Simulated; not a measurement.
## Wannier-function calculation of AlGaN₂

- system: AlGaN₂ (P4/mmm, 4 atoms in the cell)
- method: maximally localised Wannier functions of r2SCAN bands, plane waves, PAW, no spin polarisation

The structure was built on a prototype by a generator; it need not be a known phase. The geometry comes from this level: r2SCAN. It belongs to a series of runs on one base structure; here: anion s p. Figures and captions count atoms from 1; the log counts them from 0 in places.

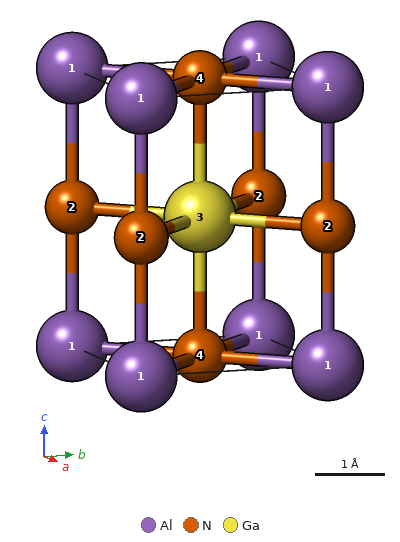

**Figure 1.** The structure as given in the input (ball-and-stick view of the cell of the calculation, seen slightly off an axis; atoms are numbered from 1 in the order of the input). An atom can appear more than once, as a periodic image. Near neighbours in the periodic cell (some may lie outside the picture): Al has 6 N at 2.07 Å; N has 2 Al at 2.07 Å and 4 Ga at 2.07 Å; Ga has 6 N at 2.07 Å; N has 4 Al at 2.07 Å and 2 Ga at 2.07 Å.

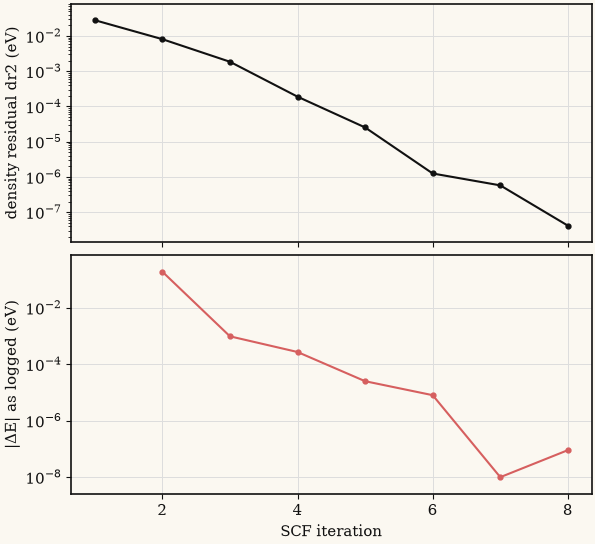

**Figure 2.** Convergence of the self-consistent field: density residual dr2 and size of the energy change against the SCF iteration. The residual falls at every step.

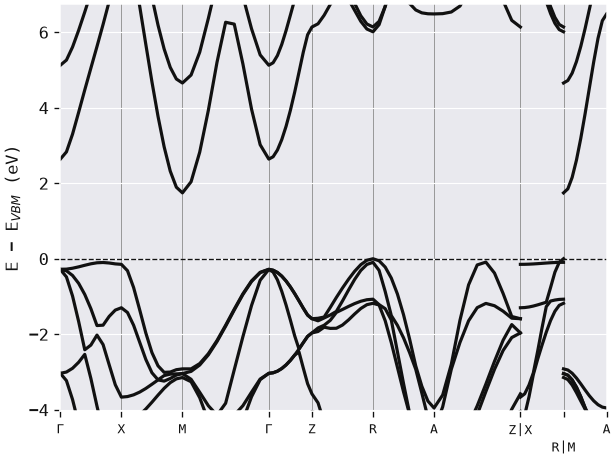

**Figure 3.** Band structure along Γ–X–M–Γ–Z–R–A–Z|X–R|M–A, with energies from the valence-band top. There is a gap of 1.74 eV on this path, indirect, from R to M.

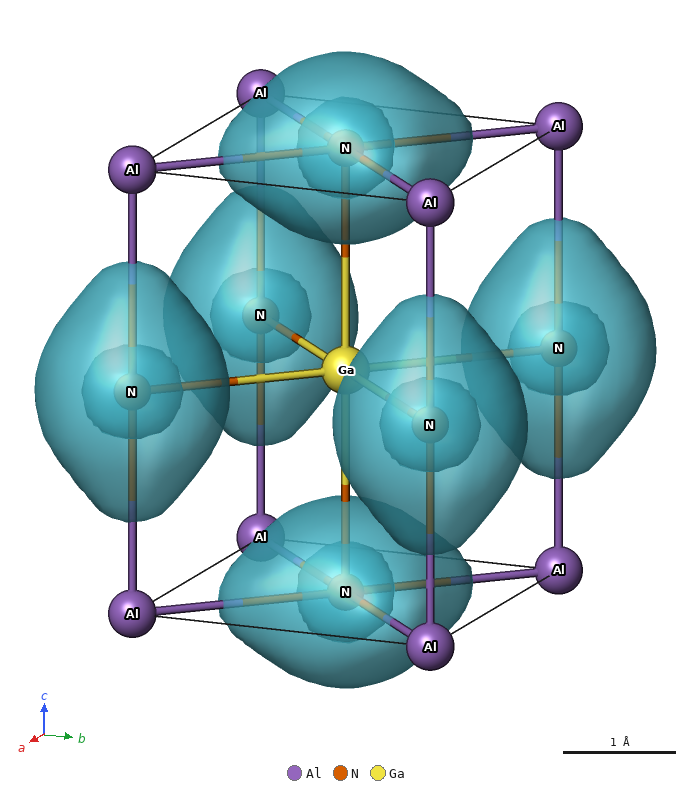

**Figure 4.** Isosurface of the electron localisation function at 0.7 (cyan), seen slightly off an axis. Only the valence region is drawn (cores and ρ < 0.01 e/Å³ removed). Sticks mark near contacts. The outline is the cell set on symmetry axes. Profiles from the grid: Al–N (2.07 Å): the ELF is about 0.80 at the midpoint. Ga–N (2.07 Å): the ELF is about 0.40 at the midpoint. The fields are those of the smooth PAW valence density.

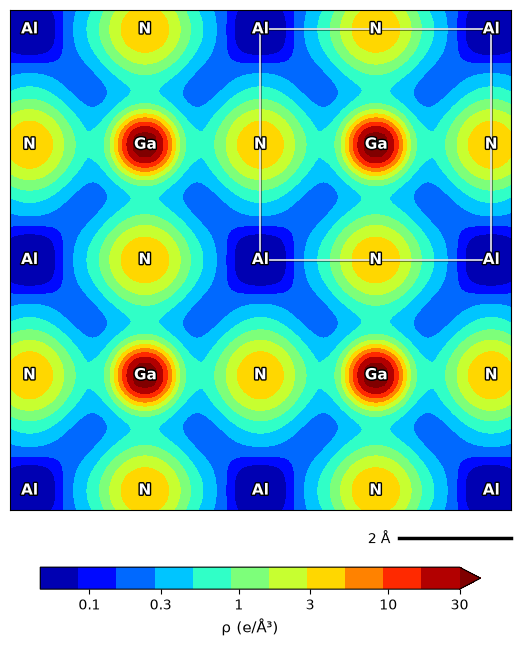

**Figure 5.** Valence charge density (pseudo) on the (110) plane of the conventional cell. The section cuts through Al, N and Ga sites. Al–N (2.07 Å): the density is about 0.5 e/Å³ at the midpoint. Ga–N (2.07 Å): the density is about 0.57 e/Å³ at the midpoint. Away from the nuclei the density in this plane falls to 0.18 e/Å³ at its lowest.

These pictures come from the run below.

The input
```yaml
crystal:
  lattice:
    - [2.9225650159, 0.0, 0.0]
    - [0.0, 2.9225650159, 0.0]
    - [0.0, 0.0, 4.1372293906]
  atoms:
    - { symbol: Al, position: [0.0, 0.0, 0.0] }
    - { symbol: "N", position: [0.0, 0.0, 0.5] }
    - { symbol: Ga, position: [0.5, 0.5, 0.5] }
    - { symbol: "N", position: [0.5, 0.5, 0.0] }
kpoints:
  mp_grid: { grid: [6, 6, 6] }
  band_path:
    path:
      - [[0.0, 0.0, 0.0], [-1.772599031356e-50, 0.5, 5.244495188633e-34], [0.5, 0.5, 6.075306307624e-34], [0.0, 0.0, 0.0], [-1.959523762578e-51, 4.526573238058e-51, 0.5], [-2.918408154387e-50, 0.5, 0.5], [0.5, 0.5, 0.5], [-1.959523762578e-51, 4.526573238058e-51, 0.5]]
      - [[-1.772599031356e-50, 0.5, 5.244495188633e-34], [-2.918408154387e-50, 0.5, 0.5]]
      - [[0.5, 0.5, 6.075306307624e-34], [0.5, 0.5, 0.5]]
    npoints: 10
hamiltonian:
  xc: r2scan
scf:
  occupations: { method: fixed }
  n_extra_bands: 6
output:
  forces: false
  stress: false
  eigenvalues: true
  wannier:
    kmesh: [6, 6, 4]
    projections: [{ species: "N", l: s, shell: 2 }, { species: "N", l: p, shell: 2 }]
    minimise: true
    write_hr: true
    conv_tol: 1.0e-08
    max_iter: 3000
  write_density: true
  write_potential: true
  elf: true
  volumetric_format: npy
```

File wannier.win
```
! dft wannier90 interface
! projections by site (counted from 0) and shell: 1 2S, 3 2S, 1 2P, 3 2P
! states of the run's bands (counted from 1): 8-13, combinations of 1-7
! their least projectability: 0.7432
num_bands = 8
num_wann  = 8
num_iter  = 2000
conv_tol = 1e-8
conv_window = 5
guiding_centres = true
write_hr = true

begin unit_cell_cart
Ang
             2.9225650159                      0.0                      0.0
                      0.0             2.9225650159                      0.0
                      0.0                      0.0             4.1372293906
end unit_cell_cart

begin atoms_frac
Al                       0.0                      0.0                      0.0
N                        0.0                      0.0                      0.5
Ga                       0.5                      0.5                      0.5
N                        0.5                      0.5                      0.0
end atoms_frac

mp_grid = 6 6 4
```

Launch command:
```bash
dft run input.yaml --threads 4 --pin off --max-ram 3686MiB --backend cpu --events-out ev --progress --plain --runs-dir out
```

Output
```
scf.n_extra_bands = 6 over 13 filled bands (N_el = 26.0): the run solves 19 bands
Engine: dft, aarch64-unknown-linux-gnu
Pseudopotentials: kind: paw
Pseudopotential: Al, paw, valence charge 3, recommended cutoff 500 eV (meta_gga), Al.paw
Pseudopotential: N, paw, valence charge 5, recommended cutoff 500 eV (meta_gga), N.paw
Pseudopotential: Ga, paw, valence charge 13, recommended cutoff 500 eV (meta_gga), Ga.paw
Functional definition: r2SCAN
  parameter k0 = 0.174
  parameter k1 = 0.065
  parameter a1 = 4.9479
  exchange = r2scan_x(k0 = k0, k1 = k1, a1 = a1)
  correlation = r2scan_c
Crystal: 4 atoms, lattice volume = 35.338 Å³
Basis set: ecut = 500 eV, 903 PW (Γ), exchange–correlation on 96×96×128 points (64 copies of the dense FFT grid, shifted against one another)
Bands: 19, of which v1, the nominal top of the filled ones, is band 13 counted from 1 (12 counted from 0)
Symmetry: 16 space group operations
Space group: P4/mmm (ITA 123), of the structure as read, at distance tolerance 3.3e-5 Å
k-points: 40 of 216
Non-local potential: Al, projectors of the file, l = 0: 2, l = 1: 2, l = 2: 1
Non-local potential: N, projectors of the file, l = 0: 2, l = 1: 2, l = 2: 1
Non-local potential: Ga, projectors of the file, l = 0: 2, l = 1: 2, l = 2: 3, l = 3: 1
PAW form: soft (Blöchl's): semilocal exchange-correlation on the pseudo side does not see the compensation charge
PAW frozen core: Al, regenerated for the run's functional (the file was generated under x = pbe(κ = 0.804, μ = 0.2195149727645171), c = pbe(β = 0.06672455060314922))
PAW frozen core: N, regenerated for the run's functional (the file was generated under x = pbe(κ = 0.804, μ = 0.2195149727645171), c = pbe(β = 0.06672455060314922))
PAW frozen core: Ga, regenerated for the run's functional (the file was generated under x = pbe(κ = 0.804, μ = 0.2195149727645171), c = pbe(β = 0.06672455060314922))
PAW one-centre angular grid: Al, 302 points (default); XC on 160 Gauss nodes
PAW one-centre angular grid: N, 302 points (default); XC on 160 Gauss nodes
PAW one-centre angular grid: Ga, 590 points (default); XC on 160 Gauss nodes
Initial density: superposition of atomic densities (neutral atoms: chi_scale 0, normalization atom), corrected by the library's trained network
Initial wavefunctions: pseudopotential atomic-orbital guess
Functional: x = r2scan, c = r2scan; τ floored in thin density (d = 2e-4 eV/Å³)
SCF iter   1: F=—  HF=-5103.243394 eV  |F-HF|=—  |Δ(HF+E_count)|=         —  Δρ=1.30e-2  dr2=2.80e-2  dr2_τ=2.52e-1  ethr=1.77e-3  ⟨swp⟩=4.8  Hψ=3215  notcnv=0  defer=142
preconditioner: auto → none  [insulator: Δε(μ)=1.675 eV  Ē_g=19.009 eV  n_scr=6 (ndim 8)  ℏωp=31.9 eV  f_vac=0.000  ε∞_Penn≈3.8]
SCF iter   2: F=—  HF=-5103.432210 eV  |F-HF|=—  |Δ(HF+E_count)|=   1.89e-1  Δρ=6.29e-3  dr2=8.09e-3  dr2_τ=1.66e-4  ethr=1.08e-4  ⟨swp⟩=3.0  Hψ=1735  notcnv=0  defer=160
SCF iter   3: F=—  HF=-5103.433178 eV  |F-HF|=—  |Δ(HF+E_count)|=   9.68e-4  Δρ=3.57e-3  dr2=1.85e-3  dr2_τ=2.04e-4  ethr=3.11e-5  ⟨swp⟩=2.2  Hψ=1231  notcnv=0  defer=160
SCF iter   4: F=—  HF=-5103.432910 eV  |F-HF|=—  |Δ(HF+E_count)|=   2.69e-4  Δρ=7.76e-4  dr2=1.89e-4  dr2_τ=5.78e-5  ethr=7.12e-6  ⟨swp⟩=2.0  Hψ=1235  notcnv=0  defer=160
SCF iter   5: F=—  HF=-5103.432885 eV  |F-HF|=—  |Δ(HF+E_count)|=   2.48e-5  Δρ=2.56e-4  dr2=2.53e-5  dr2_τ=3.30e-6  ethr=7.28e-7  ⟨swp⟩=2.0  Hψ=1196  notcnv=0  defer=125
SCF iter   6: F=—  HF=-5103.432877 eV  |F-HF|=—  |Δ(HF+E_count)|=   7.92e-6  Δρ=7.69e-5  dr2=1.25e-6  dr2_τ=1.32e-7  ethr=9.72e-8  ⟨swp⟩=2.0  Hψ=876  notcnv=0  defer=68
SCF iter   7: F=—  HF=-5103.432877 eV  |F-HF|=—  |Δ(HF+E_count)|=   9.82e-9  Δρ=4.13e-5  dr2=5.75e-7  dr2_τ=3.97e-8  ethr=4.82e-9  ⟨swp⟩=2.0  Hψ=1149  notcnv=0  defer=68
SCF iter   8: F=-5103.432877 eV  HF=-5103.432877 eV  |F-HF|=2.39e-8  |Δ(HF+E_count)|=   8.91e-8  Δρ=1.11e-5  dr2=4.14e-8  dr2_τ=4.43e-10  ethr=3.85e-10  ⟨swp⟩=6.0  Hψ=3622  notcnv=0
SCF 1 converged in 8 iterations: F = -5103.432877 eV  dr2 = 4.14e-8
  greatest PAW one-centre occupation: 0.997 electrons in one spin orbital (limit 2), on the Ga atom at site 2 (counted from 0), in its partial waves of l = 2
NSCF: frozen V_eff on 93 k-points
NSCF: frozen V_eff on 34 k-points
the Wannier pass solved 34 of the 144 points of its mesh, and has the states at the others by symmetry: states obtained by the crystal's operations at points that were solved too leave a residual of 3.19e-13 eV (read by the count's bands and the next), within 6.67e-6 eV
SCF converged after 8 iterations
Free energy (F): -5103.432877 eV
Harris-Foulkes:  -5103.432877 eV  (|F-HF|=2.39e-8)
Internal energy: -5103.432877 eV  (E = F + TS)
E sigma→0 (E₀):  -5103.432877 eV
Fermi energy:    12.124858 eV
--- Per-component energies (eV) ---
  E_band       = 68.000304
  E_kinetic    = 412.245830
  E_local      = -2179.067273  (includes V_loc(G=0)·N_el)
  E_nonlocal   = 532.901211
  E_hartree    = 1017.565765
  E_xc         = -221.769547
  E_vxc        = -264.289108  (∫ρ·V_xc dr)
  E_paw        = -2743.581785  (= ΣΔE_a)
  E_vpaw       = -482.954782  (= ΣTr[D̂ρ^β])
  E_aug_tail   = -0.000024  (compensation charges beyond the density's cutoff)
  E_vtau       = 14.036835  (kinetic-family band-sum trace: ∫τ·v_τ [+ j·A + Jᵃ·Aᵃ] dr)
  E_ewald      = -1920.954746
  E_core_change = -0.772307  (= ΣΔE_core)
  E_smearing   = -0.000000  (= −TS)
  E_closure    = -0.000000  (closes the sum)
  Σ components = -5103.432877   (vs F -5103.432877, Δ=0.00e0)
--- Band table (eV; the first three rows and the last of 40) ---
  k-point 0: bands = ["-6.1485", "-3.8272", "-2.2901", "-2.0264", "-2.0252", "-2.0252", "-0.0526", "4.7053", "9.0902", "9.0902", "11.8407", "11.8407", "11.8465", "14.7632", "17.2499", "19.1649", "26.1217", "26.1217", "26.2747"]
  k-point 1: bands = ["-5.9662", "-3.8704", "-2.2896", "-2.0301", "-2.0301", "-2.0263", "-0.6526", "5.4091", "9.2456", "9.2456", "11.1470", "11.6247", "11.6247", "15.3870", "17.9152", "19.3443", "25.3201", "25.7277", "26.2295"]
  k-point 2: bands = ["-5.4668", "-4.0674", "-2.2886", "-2.0400", "-2.0400", "-2.0261", "-1.6368", "6.8042", "9.6782", "9.6782", "9.7988", "11.0746", "11.0746", "16.8847", "19.2417", "19.8162", "23.6307", "24.2085", "24.5159"]
  k-point 39: bands = ["-4.1062", "-2.2028", "-2.1831", "-2.1831", "-1.9475", "-1.8579", "0.6212", "6.2233", "6.2233", "6.7673", "6.7673", "7.5885", "8.1726", "18.6084", "20.2460", "23.0945", "23.0945", "23.6603", "24.2125"]
Wannier search: line search 1 of at most 3000: gauge-dependent spread (as the search counts it) 2.7464947 Å², largest recent change 2.1e-1 Å² and fall left 3.3e-4 Å² against conv_tol 1.0e-8 Å², 0 stops escaped
```

File rho_z.tsv
```
# z_ang	rho[e/angstrom^3]
# format = dft-planar-average/11
# lattice	2.922565016	0.000000000	0.000000000
# lattice	0.000000000	2.922565016	0.000000000
# lattice	0.000000000	0.000000000	4.137229391
# sites	4
# site	13	0.000000000	0.000000000	0.000000000
# site	7	0.000000000	0.000000000	2.068614695
# site	31	1.461282508	1.461282508	2.068614695
# site	7	1.461282508	1.461282508	0.000000000
0.000000	7.290983e-1
0.129288	7.040713e-1
0.258577	6.317780e-1
0.387865	5.269004e-1
0.517154	4.183166e-1
0.646442	3.315921e-1
0.775731	2.743934e-1
0.905019	2.449516e-1
1.034307	2.419577e-1
1.163596	2.678310e-1
1.292884	3.304144e-1
1.422173	4.454025e-1
1.551461	6.524872e-1
1.680749	1.032687e0
1.810038	1.646078e0
1.939326	2.332633e0
2.068615	2.652189e0
2.197903	2.332633e0
2.327192	1.646078e0
2.456480	1.032687e0
2.585768	6.524872e-1
2.715057	4.454025e-1
2.844345	3.304144e-1
2.973634	2.678310e-1
3.102922	2.419577e-1
3.232210	2.449516e-1
3.361499	2.743934e-1
3.490787	3.315921e-1
3.620076	4.183166e-1
3.749364	5.269004e-1
3.878653	6.317780e-1
4.007941	7.040713e-1
```

File v_z.tsv
```
# z_ang	v_es[eV]	v_tot[eV]
# format = dft-planar-average/11
# xc	r2scan
# density_cutoff_ev	2000
# datasets	Al=:simpson_from_first_knot:soft:shift=0	N=:simpson_from_first_knot:soft:shift=0	Ga=:simpson_from_first_knot:soft:shift=0
# lattice	2.922565016	0.000000000	0.000000000
# lattice	0.000000000	2.922565016	0.000000000
# lattice	0.000000000	0.000000000	4.137229391
# sites	4
# site	13	0.000000000	0.000000000	0.000000000
# site	7	0.000000000	0.000000000	2.068614695
# site	31	1.461282508	1.461282508	2.068614695
# site	7	1.461282508	1.461282508	0.000000000
0.000000	-3.465070e-1	-1.493075e1
0.129288	1.333134e-1	-1.435386e1
0.258577	1.494226e0	-1.255344e1
0.387865	3.516996e0	-9.726179e0
0.517154	5.897337e0	-6.189136e0
0.646442	8.259805e0	-2.802195e0
0.775731	1.013090e1	-5.485187e-2
0.905019	1.129500e1	1.410793e0
1.034307	1.174151e1	1.834943e0
1.163596	1.129899e1	1.224262e0
1.292884	1.002796e1	-9.420307e-1
1.422173	7.965842e0	-4.030626e0
1.551461	5.286652e0	-7.853334e0
1.680749	2.461032e0	-1.184536e1
1.810038	-2.172242e-2	-1.510631e1
1.939326	-1.704621e0	-1.715570e1
2.068615	-2.296822e0	-1.788096e1
2.197903	-1.704621e0	-1.715570e1
2.327192	-2.172242e-2	-1.510631e1
2.456480	2.461032e0	-1.184536e1
2.585768	5.286652e0	-7.853334e0
2.715057	7.965842e0	-4.030626e0
2.844345	1.002796e1	-9.420307e-1
2.973634	1.129899e1	1.224262e0
3.102922	1.174151e1	1.834943e0
3.232210	1.129500e1	1.410793e0
3.361499	1.013090e1	-5.485187e-2
3.490787	8.259805e0	-2.802195e0
3.620076	5.897337e0	-6.189136e0
3.749364	3.516996e0	-9.726179e0
3.878653	1.494226e0	-1.255344e1
4.007941	1.333134e-1	-1.435386e1
```

File wannier.spreads.toml
```
omega_i_ang2 = 8.5505632392819
omega_d_ang2 = 0.0033906190215197223
omega_od_ang2 = 1.4741642586110149
omega_total_ang2 = 10.028118116914435
least_projectability = 0.7432379141651312
b_vectors_match_mmn = true
n_iter = 49
converged = true
rejected_fitted_steps = 0

[[wannier]]
r = [1.060096056921673, 1.3892199426230343, 0.06362934159837527]
spread = 1.1639354022725383

[[wannier]]
r = [1.5333753438340034, 1.862459837878647, 0.06365155631146953]
spread = 1.1639395190202144

[[wannier]]
r = [-0.09986651920422723, 0.09988347476199497, 1.683022717382883]
spread = 1.1810481717576105

[[wannier]]
r = [1.6916368227596237, 1.2308959678594726, 0.26861538692956405]
spread = 1.240946704189474

[[wannier]]
r = [-0.2381740568340741, 0.23819548162698037, 2.3338547230640363]
spread = 1.2652356174486066

[[wannier]]
r = [0.4221462493797488, 0.07806284273507694, 2.126753851711315]
spread = 1.334646510652023

[[wannier]]
r = [-0.0781073287112657, -0.4221398502711105, 2.1267467996860545]
spread = 1.3346468730421508

[[wannier]]
r = [1.5552229631502472, 1.3673523344146934, -0.40387562039714675]
spread = 1.343719318532325

[[curvature_check]]
after_line_search = 10
omega_tilde_before_ang2 = 2.7453443676250813
krylov_steps = 41
lowest_ritz_value_ang2 = -1.6875104159700023
residual_ang2 = 1.747737195722823e-17
settled = true
first_negative_step = 3
curvature_along_ang2 = -1.6919890016713135
angle_rad = 1.0071693648154076
omega_tilde_after_ang2 = 1.6610388504771019
outcome = "escaped"

[[curvature_check]]
after_line_search = 49
omega_tilde_before_ang2 = 1.4775548776325347
krylov_steps = 41
lowest_ritz_value_ang2 = 0.004894858184154416
residual_ang2 = 5.425907582919369e-11
settled = true
outcome = "no-negative-curvature"
```

Results in brief

- outcome: converged
- space group (tolerance 0.01 Å): P4/mmm (123)
- electrons treated: 26
- free energy: −5103.4329 eV
- total spread of the Wannier functions: 10.028 Å²
- Fermi energy: 12.125 eV
- gap on the k-point mesh: 1.74 eV
- hardware: 4 threads of Arm Neoverse V2, 24 GiB of memory available, shared host
- wall time: 2.5 s (CPU time 8.6 s)
- peak memory: 0.39 GiB
